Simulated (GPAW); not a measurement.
Property calculation, with input and output: CH₄AlN

CH₄AlN, SMILES [CH2]1[NH][AlH]1, computed with PBE/dzp, RKS, scalar-relativistic datasets (GPAW 26.7.0).

The geometry comes from this level: GFN2-xTB.

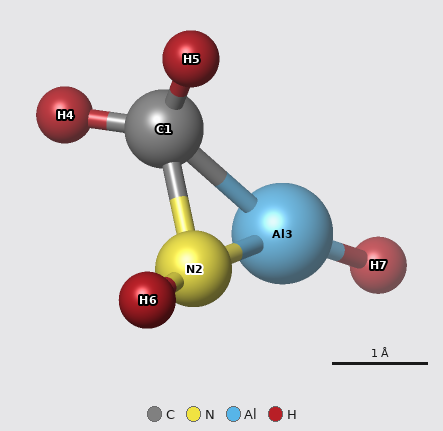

Fig. 1: The structure (ball-and-stick view, seen at a tilt; atoms are numbered from 1 in the order of the input). Sticks mark near contacts. Bond lengths as drawn: Al–C 1.93 Å, Al–H 1.54 Å, Al–N 1.74 Å, C–H 1.09 Å, C–N 1.57 Å and H–N 1.01 Å.

Input file (run.py)
```python
import numpy as np
from ase.io.zmatrix import parse_zmatrix
from ase.units import Debye
from gpaw import GPAW

# Set up the molecule
system = parse_zmatrix("""
C
N 1 1.569563
Al 2 1.743223 1 70.99138
H 1 1.090783 2 112.81536 3 117.81996
H 1 1.090748 4 109.26639 2 -126.30877
H 2 1.010569 1 116.24516 5 62.1798
H 3 1.536532 2 153.6127 1 179.81733
""")
system.center(vacuum=4.5)

# DFT calculator
calculator = GPAW(mode='lcao', h=0.18, maxiter=150, basis='dzp', xc='PBE', txt='-')
system.calc = calculator

energy = system.get_potential_energy()
print(f'Energy                  {energy:.5f} eV')
forces = system.get_forces()
print('Forces (eV/Ang)')
for symbol, f in zip(system.symbols, forces):
    print(f'{symbol:2} {f[0]:9.4f} {f[1]:9.4f} {f[2]:9.4f}')
dipole = system.get_dipole_moment() / Debye
print(f'Dipole                  {np.linalg.norm(dipole):.3f} D')
homo, lumo = calculator.get_homo_lumo()
print(f'HOMO                    {homo:.3f} eV')
print(f'LUMO: {lumo:.3f} eV')
print(f'Gap = {lumo - homo:.3f} eV')
```

Launch command:
```bash
python run.py > run.log
```

Output
```
__  _  _
 | _ |_)|_||  |
 |__||  | ||/\| - 26.7.0

units:  Angstrom and eV
cores:  1
OpenMP: False

Versions:
  Python: 3.12.14
  ASE:    3.29.0
  Numpy:  2.5.5
  Scipy:  1.18.1
  Libxc:  7.0.0

        _gpaw.cpython-312-x86_64-linux-gnu.so

Input parameters:
  mode=LCAO(),
  basis={'default': 'dzp'},
  h=0.18,
  maxiter=150,
  xc=XC(name='PBE')
         .---------------------------.
        /|                           |
       / |                           |
      /  |                           |
     /   |                           |
    /    |                           |
   /     |                           |
  /      |                           |
 *       |                           |
 |       |           H               |
 |       |     H    Al               |
 |       |      C   N                |
 |       |           H               |
 |       .-----H---------------------.
 |      /                           /
 |     /                           /
 |    /                           /
 |   /                           /
 |  /                           /
 | /                           /
 |/                           /
 *---------------------------*

Atoms  # Å, Bohr magnetons
|   | symbol |        x |        y |        z |    initial magnetic moments |
|---|--------|----------|----------|----------|-----------------------------|
| 0 |      C | 4.922965 | 5.406389 | 5.389229 | ( 0.0000,  0.0000,  0.0000) |
| 1 |      N | 6.492528 | 5.406389 | 5.389229 | ( 0.0000,  0.0000,  0.0000) |
| 2 |     Al | 5.924742 | 7.054554 | 5.389229 | ( 0.0000,  0.0000,  0.0000) |
| 3 |      H | 4.500000 | 4.937156 | 4.500000 | ( 0.0000,  0.0000,  0.0000) |
| 4 |      H | 4.500526 | 4.937712 | 6.278958 | ( 0.0000,  0.0000,  0.0000) |
| 5 |      H | 6.939415 | 4.500000 | 5.389886 | ( 0.0000,  0.0000,  0.0000) |
| 6 |      H | 6.122070 | 8.578361 | 5.391406 | ( 0.0000,  0.0000,  0.0000) |

Unit cell  # Å
| periodic |         x |         y |         z |   lengths |    angles |
|----------|-----------|-----------|-----------|-----------|-----------|
|       no | 11.439415 |  0.000000 |  0.000000 | 11.439415 | 90.000000 |
|       no |  0.000000 | 13.078361 |  0.000000 | 13.078361 | 90.000000 |
|       no |  0.000000 |  0.000000 | 10.778958 | 10.778958 | 90.000000 |

Number of symmetries: 1
Symmetry operations  # r_c * U_cc + t_c -> r_c
|   | kind |            matrix            |
|---|------|------------------------------|
| 0 |  E   |  1, 0, 0,  0, 1, 0,  0, 0, 1 |

BZ-sampling:
  Number of BZ points: 1
  Number of IBZ points: 1

  Monkhorst-Pack size: [1, 1, 1]
  Monkhorst-Pack shift: [0, 0, 0]

K-points  # in reciprocal-cell coordinates
|   |                                coordinates |     weight |
|---|--------------------------------------------|------------|
| 0 | (  0.00000000,   0.00000000,   0.00000000) | 1.00000000 |

basis functions: 59
Spin-components: 1 (collinear spins)
Bands:           14
Projectors:      27
Spin-degeneracy: 2
Datatype:        <class 'float'>

  Storage: CPU
  Wave functions: 6_608 bytes (6_608 per core)

Parallelization:
  kpt:    1
  domain: 1
  band:   1

Density:
  Valence electrons: 16.0
  Components: 1
  Grid points: [64 72 60]
  Charge: 0.0  # |e|

Potential:
  Grid points: [64 72 60]

species:
  C:
    name:    Carbon
    Z:       6.0
    valence: 4
    core:    2
    charge:  0.0  # [|e|]
    file:    C.PBE.gz
    compensation charges:
      type: gauss
      rc: 0.20  # [Å]
      lmax: 2
    cutoffs:
      filter: 1.14  # [Å]
      core: 1.14  # [Å]
    projectors
    | kind |    occ | energy [eV] | rcut [Å] |
    |------|--------|-------------|----------|
    |   2s |  2.000 |     -13.751 |    0.635 |
    |   2p |  2.000 |      -5.284 |    0.635 |
    |    s |        |      13.461 |    0.635 |
    |    p |        |      21.927 |    0.635 |
    |    d |        |       0.000 |    0.635 |

    LCAO basis set for C:
      Name: dzp
      File: C.dzp.basis.gz
      Number of radial functions: 5
      Number of spherical harmonics: 13
        l=0, rc=5.5469 Bohr: 2s-sz confined orbital
        l=1, rc=6.6719 Bohr: 2p-sz confined orbital
        l=0, rc=3.0312 Bohr: 2s-dz split-valence wave
        l=1, rc=3.7500 Bohr: 2p-dz split-valence wave
        l=2, rc=6.6719 Bohr: d-type Gaussian polarization
      Number of RI-basis functions 0

  N:
    name:    Nitrogen
    Z:       7.0
    valence: 5
    core:    2
    charge:  0.0  # [|e|]
    file:    N.PBE.gz
    compensation charges:
      type: gauss
      rc: 0.18  # [Å]
      lmax: 2
    cutoffs:
      filter: 1.11  # [Å]
      core: 0.96  # [Å]
    projectors
    | kind |    occ | energy [eV] | rcut [Å] |
    |------|--------|-------------|----------|
    |   2s |  2.000 |     -18.583 |    0.603 |
    |   2p |  3.000 |      -7.089 |    0.529 |
    |    s |        |       8.629 |    0.603 |
    |    p |        |      20.123 |    0.529 |
    |    d |        |       0.000 |    0.577 |

    LCAO basis set for N:
      Name: dzp
      File: N.dzp.basis.gz
      Number of radial functions: 5
      Number of spherical harmonics: 13
        l=0, rc=4.8594 Bohr: 2s-sz confined orbital
        l=1, rc=6.0625 Bohr: 2p-sz confined orbital
        l=0, rc=2.6094 Bohr: 2s-dz split-valence wave
        l=1, rc=3.2656 Bohr: 2p-dz split-valence wave
        l=2, rc=6.0625 Bohr: d-type Gaussian polarization
      Number of RI-basis functions 0

  Al:
    name:    Aluminium
    Z:       13.0
    valence: 3
    core:    10
    charge:  0.0  # [|e|]
    file:    Al.PBE.gz
    compensation charges:
      type: gauss
      rc: 0.34  # [Å]
      lmax: 2
    cutoffs:
      filter: 1.91  # [Å]
      core: 2.36  # [Å]
    projectors
    | kind |    occ | energy [eV] | rcut [Å] |
    |------|--------|-------------|----------|
    |   3s |  2.000 |      -7.753 |    1.085 |
    |   3p |  1.000 |      -2.712 |    1.085 |
    |    s |        |      19.459 |    1.085 |
    |    p |        |      24.499 |    1.085 |
    |    d |        |       0.000 |    1.085 |

    LCAO basis set for Al:
      Name: dzp
      File: Al.dzp.basis.gz
      Number of radial functions: 5
      Number of spherical harmonics: 13
        l=0, rc=7.8750 Bohr: 3s-sz confined orbital
        l=1, rc=10.4219 Bohr: 3p-sz confined orbital
        l=0, rc=4.6094 Bohr: 3s-dz split-valence wave
        l=1, rc=6.2812 Bohr: 3p-dz split-valence wave
        l=2, rc=10.4219 Bohr: d-type Gaussian polarization
      Number of RI-basis functions 0

  H:
    name:    Hydrogen
    Z:       1.0
    valence: 1
    core:    0
    charge:  0.0  # [|e|]
    file:    H.PBE.gz
    compensation charges:
      type: gauss
      rc: 0.15  # [Å]
      lmax: 2
    cutoffs:
      filter: 0.85  # [Å]
      core: 0.53  # [Å]
    projectors
    | kind |    occ | energy [eV] | rcut [Å] |
    |------|--------|-------------|----------|
    |   1s |  1.000 |      -6.494 |    0.476 |
    |    s |        |      20.717 |    0.476 |
    |    p |        |       0.000 |    0.476 |

    LCAO basis set for H:
      Name: dzp
      File: H.dzp.basis.gz
      Number of radial functions: 3
      Number of spherical harmonics: 5
        l=0, rc=6.4219 Bohr: 1s-sz confined orbital
        l=0, rc=3.6094 Bohr: 1s-dz split-valence wave
        l=1, rc=6.4219 Bohr: p-type Gaussian polarization
      Number of RI-basis functions 0

Reference energy: -9162.733534  # eV

eigensolver:
  <gpaw.new.lcao.eigensolver.LCAOEigensolver object at 0x702d699be1e0>
density mixing:
  MSR1-Mixer
  Pratt-step length: 0.05
  Maximum mixing coefficient: 0.75
  Old densities: 10
  SVD Regularization: 0.005
  Good broyden scale: 1.0
  Trust region scale: 1.0
  Backstep threshold: 4.0
  History deletion threshold: 6.0
  Fourier metric: weight=20.0, sigma=0.015

occupation numbers:
  # Zero width

FastPoissonSolver using
    Stencil: 6*3+1=19 point O(h^6) finite-difference Laplacian
    FFT axes: []
    FST axes: [np.int64(2), np.int64(0), np.int64(1)]

xc functional:
  name: PBE with 2 nearest neighbor stencil
interpolation: tri-quintic # 5. degree polynomial

         .---------------------------.
        /|                           |
       / |                           |
      /  |                           |
     /   |                           |
    /    |                           |
   /     |                           |
  /      |                           |
 *       |                           |
 |       |           H               |
 |       |     H    Al               |
 |       |      C   N                |
 |       |           H               |
 |       .-----H---------------------.
 |      /                           /
 |     /                           /
 |    /                           /
 |   /                           /
 |  /                           /
 | /                           /
 |/                           /
 *---------------------------*

Atoms  # Å, Bohr magnetons
|   | symbol |        x |        y |        z |    initial magnetic moments |
|---|--------|----------|----------|----------|-----------------------------|
| 0 |      C | 4.922965 | 5.406389 | 5.389229 | ( 0.0000,  0.0000,  0.0000) |
| 1 |      N | 6.492528 | 5.406389 | 5.389229 | ( 0.0000,  0.0000,  0.0000) |
| 2 |     Al | 5.924742 | 7.054554 | 5.389229 | ( 0.0000,  0.0000,  0.0000) |
| 3 |      H | 4.500000 | 4.937156 | 4.500000 | ( 0.0000,  0.0000,  0.0000) |
| 4 |      H | 4.500526 | 4.937712 | 6.278958 | ( 0.0000,  0.0000,  0.0000) |
| 5 |      H | 6.939415 | 4.500000 | 5.389886 | ( 0.0000,  0.0000,  0.0000) |
| 6 |      H | 6.122070 | 8.578361 | 5.391406 | ( 0.0000,  0.0000,  0.0000) |

Unit cell  # Å
| periodic |         x |         y |         z |   lengths |    angles |
|----------|-----------|-----------|-----------|-----------|-----------|
|       no | 11.439415 |  0.000000 |  0.000000 | 11.439415 | 90.000000 |
|       no |  0.000000 | 13.078361 |  0.000000 | 13.078361 | 90.000000 |
|       no |  0.000000 |  0.000000 | 10.778958 | 10.778958 | 90.000000 |

Number of symmetries: 1
Symmetry operations  # r_c * U_cc + t_c -> r_c
|   | kind |            matrix            |
|---|------|------------------------------|
| 0 |  E   |  1, 0, 0,  0, 1, 0,  0, 0, 1 |

BZ-sampling:
  Number of BZ points: 1
  Number of IBZ points: 1

  Monkhorst-Pack size: [1, 1, 1]
  Monkhorst-Pack shift: [0, 0, 0]

K-points  # in reciprocal-cell coordinates
|   |                                coordinates |     weight |
|---|--------------------------------------------|------------|
| 0 | (  0.00000000,   0.00000000,   0.00000000) | 1.00000000 |

basis functions: 59
Spin-components: 1 (collinear spins)
Bands:           14
Projectors:      27
Spin-degeneracy: 2
Datatype:        <class 'float'>

  Storage: CPU
  Wave functions: 6_608 bytes (6_608 per core)

Parallelization:
  kpt:    1
  domain: 1
  band:   1

Density:
  Valence electrons: 16.0
  Components: 1
  Grid points: [64 72 60]
  Charge: 0.0  # |e|

Potential:
  Grid points: [64 72 60]

species:
  C:
    name:    Carbon
    Z:       6.0
    valence: 4
    core:    2
    charge:  0.0  # [|e|]
    file:    C.PBE.gz
    compensation charges:
      type: gauss
      rc: 0.20  # [Å]
      lmax: 2
    cutoffs:
      filter: 1.14  # [Å]
      core: 1.14  # [Å]
    projectors
    | kind |    occ | energy [eV] | rcut [Å] |
    |------|--------|-------------|----------|
    |   2s |  2.000 |     -13.751 |    0.635 |
    |   2p |  2.000 |      -5.284 |    0.635 |
    |    s |        |      13.461 |    0.635 |
    |    p |        |      21.927 |    0.635 |
    |    d |        |       0.000 |    0.635 |

    LCAO basis set for C:
      Name: dzp
      File: C.dzp.basis.gz
      Number of radial functions: 5
      Number of spherical harmonics: 13
        l=0, rc=5.5469 Bohr: 2s-sz confined orbital
        l=1, rc=6.6719 Bohr: 2p-sz confined orbital
        l=0, rc=3.0312 Bohr: 2s-dz split-valence wave
        l=1, rc=3.7500 Bohr: 2p-dz split-valence wave
        l=2, rc=6.6719 Bohr: d-type Gaussian polarization
      Number of RI-basis functions 0

  N:
    name:    Nitrogen
    Z:       7.0
    valence: 5
    core:    2
    charge:  0.0  # [|e|]
    file:    N.PBE.gz
    compensation charges:
      type: gauss
      rc: 0.18  # [Å]
      lmax: 2
    cutoffs:
      filter: 1.11  # [Å]
      core: 0.96  # [Å]
    projectors
    | kind |    occ | energy [eV] | rcut [Å] |
    |------|--------|-------------|----------|
    |   2s |  2.000 |     -18.583 |    0.603 |
    |   2p |  3.000 |      -7.089 |    0.529 |
    |    s |        |       8.629 |    0.603 |
    |    p |        |      20.123 |    0.529 |
    |    d |        |       0.000 |    0.577 |

    LCAO basis set for N:
      Name: dzp
      File: N.dzp.basis.gz
      Number of radial functions: 5
      Number of spherical harmonics: 13
        l=0, rc=4.8594 Bohr: 2s-sz confined orbital
        l=1, rc=6.0625 Bohr: 2p-sz confined orbital
        l=0, rc=2.6094 Bohr: 2s-dz split-valence wave
        l=1, rc=3.2656 Bohr: 2p-dz split-valence wave
        l=2, rc=6.0625 Bohr: d-type Gaussian polarization
      Number of RI-basis functions 0

  Al:
    name:    Aluminium
    Z:       13.0
    valence: 3
    core:    10
    charge:  0.0  # [|e|]
    file:    Al.PBE.gz
    compensation charges:
      type: gauss
      rc: 0.34  # [Å]
      lmax: 2
    cutoffs:
      filter: 1.91  # [Å]
      core: 2.36  # [Å]
    projectors
    | kind |    occ | energy [eV] | rcut [Å] |
    |------|--------|-------------|----------|
    |   3s |  2.000 |      -7.753 |    1.085 |
    |   3p |  1.000 |      -2.712 |    1.085 |
    |    s |        |      19.459 |    1.085 |
    |    p |        |      24.499 |    1.085 |
    |    d |        |       0.000 |    1.085 |

    LCAO basis set for Al:
      Name: dzp
      File: Al.dzp.basis.gz
      Number of radial functions: 5
      Number of spherical harmonics: 13
        l=0, rc=7.8750 Bohr: 3s-sz confined orbital
        l=1, rc=10.4219 Bohr: 3p-sz confined orbital
        l=0, rc=4.6094 Bohr: 3s-dz split-valence wave
        l=1, rc=6.2812 Bohr: 3p-dz split-valence wave
        l=2, rc=10.4219 Bohr: d-type Gaussian polarization
      Number of RI-basis functions 0

  H:
    name:    Hydrogen
    Z:       1.0
    valence: 1
    core:    0
    charge:  0.0  # [|e|]
    file:    H.PBE.gz
    compensation charges:
      type: gauss
      rc: 0.15  # [Å]
      lmax: 2
    cutoffs:
      filter: 0.85  # [Å]
      core: 0.53  # [Å]
    projectors
    | kind |    occ | energy [eV] | rcut [Å] |
    |------|--------|-------------|----------|
    |   1s |  1.000 |      -6.494 |    0.476 |
    |    s |        |      20.717 |    0.476 |
    |    p |        |       0.000 |    0.476 |

    LCAO basis set for H:
      Name: dzp
      File: H.dzp.basis.gz
      Number of radial functions: 3
      Number of spherical harmonics: 5
        l=0, rc=6.4219 Bohr: 1s-sz confined orbital
        l=0, rc=3.6094 Bohr: 1s-dz split-valence wave
        l=1, rc=6.4219 Bohr: p-type Gaussian polarization
      Number of RI-basis functions 0

Reference energy: -9162.733534  # eV

eigensolver:
  <gpaw.new.lcao.eigensolver.LCAOEigensolver object at 0x702d672a21e0>
density mixing:
  MSR1-Mixer
  Pratt-step length: 0.05
  Maximum mixing coefficient: 0.75
  Old densities: 10
  SVD Regularization: 0.005
  Good broyden scale: 1.0
  Trust region scale: 1.0
  Backstep threshold: 4.0
  History deletion threshold: 6.0
  Fourier metric: weight=20.0, sigma=0.015

occupation numbers:
  # Zero width

FastPoissonSolver using
    Stencil: 6*3+1=19 point O(h^6) finite-difference Laplacian
    FFT axes: []
    FST axes: [np.int64(2), np.int64(0), np.int64(1)]

xc functional:
  name: PBE with 2 nearest neighbor stencil
interpolation: tri-quintic # 5. degree polynomial

Initialization done in: 6.210 s

convergence criteria:
- Maximum [total energy] change in last 3 cyles: 0.0005 eV / valence electron
- Maximum integral of absolute [dens]ity change: 0.0001 electrons / valence electron
- Maximum integral of absolute [eigenst]ate change: 4e-08 eV^2 / valence electron
maximum number of iterations: 150

SCF iterations
|iter     |     time |      energy | eigst |  dens |
|---------|----------|-------------|-------|-------|
|iter:   1| 00:00:06 |  -35.031546 |      c|       |
|iter:   2| 00:00:07 |  -34.236233 |      c| -0.57 |
|iter:   3| 00:00:08 |  -31.643617 |      c| -0.61 |
|iter:   4| 00:00:08 |  -31.592060 |      c| -1.22 |
|iter:   5| 00:00:09 |  -31.563485 |      c| -1.48 |
|iter:   6| 00:00:10 |  -31.561153 |      c| -2.10 |
|iter:   7| 00:00:10 |  -31.561086c|      c| -2.51 |
|iter:   8| 00:00:11 |  -31.561081c|      c| -2.99 |
|iter:   9| 00:00:12 |  -31.561078c|      c| -3.61 |
|iter:  10| 00:00:12 |  -31.561078c|      c| -4.58c|

Converged in 10 steps
SCF loop duration: 5.996 s (0.600 s/step)
Energy contributions relative to reference atoms: (reference = -9162.733534)

Energy contributions:
  Kinetic:          29.341503
  Coulomb:         -29.234306
  Zero:              0.294627
  External:          0.000000
  Xc:              -31.962903
  Entropy:           0.000000
  Spinorbit:         0.000000
  ----------------------------
  Free energy:     -31.561078
  Extrapolated:    -31.561078

dipole moment: (0.093444, 0.117707, -0.000230)  # |e|*Ang

Fermi level: -3.213
Eigenvalues  # (at kpt = [0.000, 0.000, 0.000])
| band index |      eig [eV] | occ [0-2] |
|------------|---------------|-----------|
|          0 |       -20.458 |     2.000 |
|          1 |       -14.907 |     2.000 |
|          2 |       -11.883 |     2.000 |
|          3 |        -9.600 |     2.000 |
|          4 |        -9.303 |     2.000 |
|          5 |        -7.562 |     2.000 |
|          6 |        -5.662 |     2.000 |
|          7 |        -5.068 |     2.000 |
|          8 |        -1.358 |     0.000 |
|          9 |        -0.590 |     0.000 |
|         10 |        -0.142 |     0.000 |
|         11 |         2.725 |     0.000 |
|         12 |         3.086 |     0.000 |
|         13 |         3.520 |     0.000 |

Gap: 3.710 eV
Transition (v -> c):
  (s=0, k=0, n=7, [0.00, 0.00, 0.00]) -> (s=0, k=0, n=8, [0.00, 0.00, 0.00])
No difference between direct/indirect transitions
vacuum-level: 0.000  # V
Energy                  -31.56108 eV

Forces  # eV/Ang
|        x |        y |        z |
|----------|----------|----------|
|  1.14231 |  0.32236 | -0.00009 |  # C    0
| -1.06048 |  0.50411 |  0.00097 |  # N    1
| -0.46169 | -0.40995 |  0.00083 |  # Al   2
| -0.32562 | -0.18004 | -0.73771 |  # H    3
| -0.32753 | -0.18100 |  0.73852 |  # H    4
|  0.63401 | -0.59114 |  0.00030 |  # H    5
|  0.32004 |  0.58847 |  0.00032 |  # H    6

Force computation time: 0.210  # s
Forces (eV/Ang)
C     1.1423    0.3224   -0.0001
N    -1.0605    0.5041    0.0010
Al   -0.4617   -0.4099    0.0008
H    -0.3256   -0.1800   -0.7377
H    -0.3275   -0.1810    0.7385
H     0.6340   -0.5911    0.0003
H     0.3200    0.5885    0.0003
Dipole                  0.722 D
HOMO                    -5.068 eV
LUMO: -1.358 eV
Gap = 3.710 eV
```

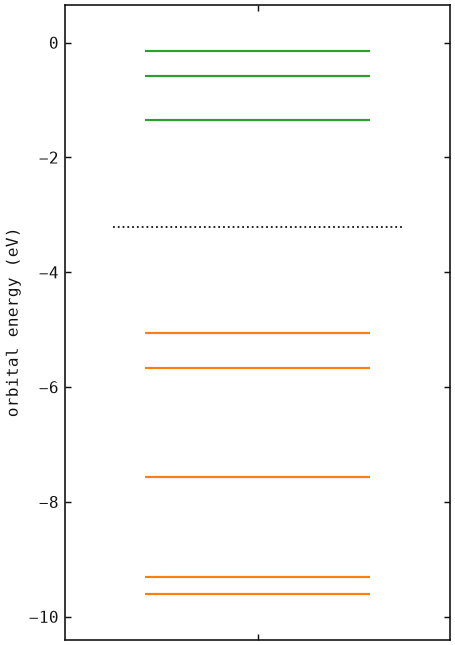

Fig. 2: Orbital energies near the frontier; the dotted line parts filled from empty levels, and levels within 0.02 eV of each other stand side by side. Highest filled −5.07 eV, lowest empty −1.36 eV, 3.71 eV apart.

Summary

```tsv
quantity	value
outcome	converged
energy relative to the program's reference atoms	−31.5611 eV
basis functions	59
largest force	1.187 eV/Å
HOMO	−5.07 eV
LUMO	−1.36 eV
dipole moment	0.72 D
hardware	1 thread of Intel Xeon (Granite Rapids), 192 GiB of memory available, shared host
wall time	13 s
peak memory	0.68 GiB
```
